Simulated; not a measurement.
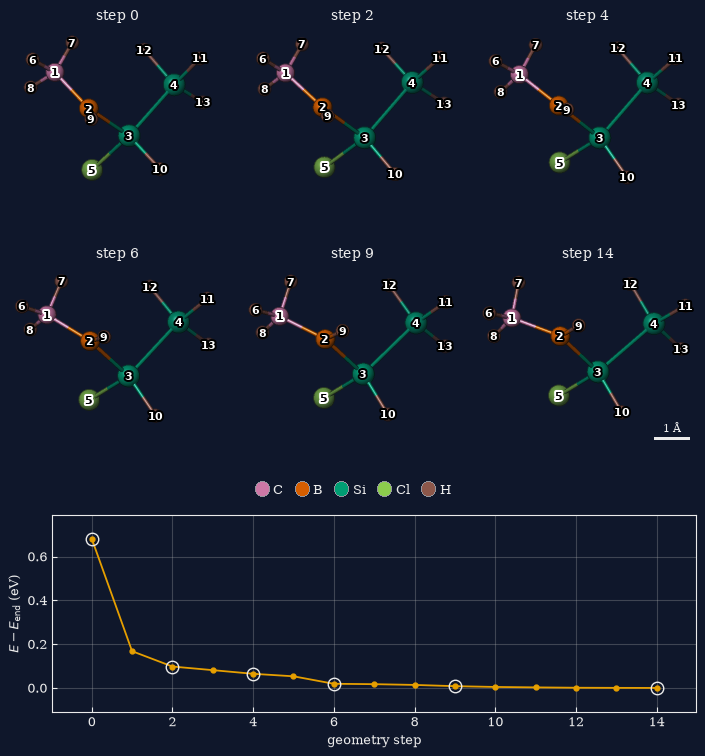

Frames of a relaxation of CH₈BClSi₂ (coarse preliminary run), marked on the history of the run. Style: ball-and-stick. Shown at a tilt.

The start comes from a force field.

Computed with RKS PBE-D4/def2-SVP. (force threshold 0.03 eV/Å; at most 200 steps)

**What happens along the run?**

The energy falls by 0.682 eV in 14 geometry steps. The largest force component goes from 2.6 to 0.028 eV/Å. H9 moves most after the best rigid fit: 1.06 Å. Largest moves by element: H 1.06 Å, C 0.46 Å, Cl 0.42 Å, B 0.31 Å, Si 0.29 Å. Among the contacts that change: Si3–Si4 2.214 → 2.363 Å, Si4–H13 1.384 → 1.505 Å, B2–Si3 1.914 → 2.011 Å, B2–H9 1.146 → 1.222 Å. Among the angles between lasting bonds that change: B2–C1–H7 112.0° → 103.3°, B2–C1–H8 109.8° → 115.5°, H6–C1–H8 106.1° → 111.1°. Among other motions, groups turn about B2–Si3 by about 45°, C1–B2 by about 35°. From step 0 to 2: H13 moves most (0.21 Å), energy −0.584 eV. From step 2 to 4: H9 moves most (0.23 Å), energy −0.033 eV. From step 4 to 6: H9 moves most (0.38 Å), energy −0.046 eV. From step 6 to 9: H9 moves most (0.22 Å), energy −0.011 eV. From step 9 to 14: H7 moves most (0.21 Å), energy −0.008 eV.

| step | E − E(0), eV | largest force component, eV/Å |
| --- | --- | --- |
| 0 | 0.0000 | 2.6334 |
| 1 | -0.5139 | 0.7656 |
| 2 | -0.5840 | 0.1701 |
| 3 | -0.6004 | 0.1234 |
| 4 | -0.6171 | 0.1934 |
| 5 | -0.6286 | 0.4594 |
| 6 | -0.6628 | 0.1176 |
| 7 | -0.6645 | 0.1288 |
| 8 | -0.6679 | 0.2475 |
| 9 | -0.6736 | 0.1666 |
| 10 | -0.6772 | 0.1224 |
| 11 | -0.6791 | 0.1346 |
| 12 | -0.6808 | 0.0777 |
| 13 | -0.6813 | 0.0519 |
| 14 | -0.6817 | 0.0276 |

Cost: the run behind this (13 atoms in its input) took 24 s on 4 threads of Arm Neoverse V1. Command: `dft run in.yaml --threads 4 --pin off --events-out ev --progress --plain --max-ram 10444MiB`. The host was shared with other jobs. The program was a development build.
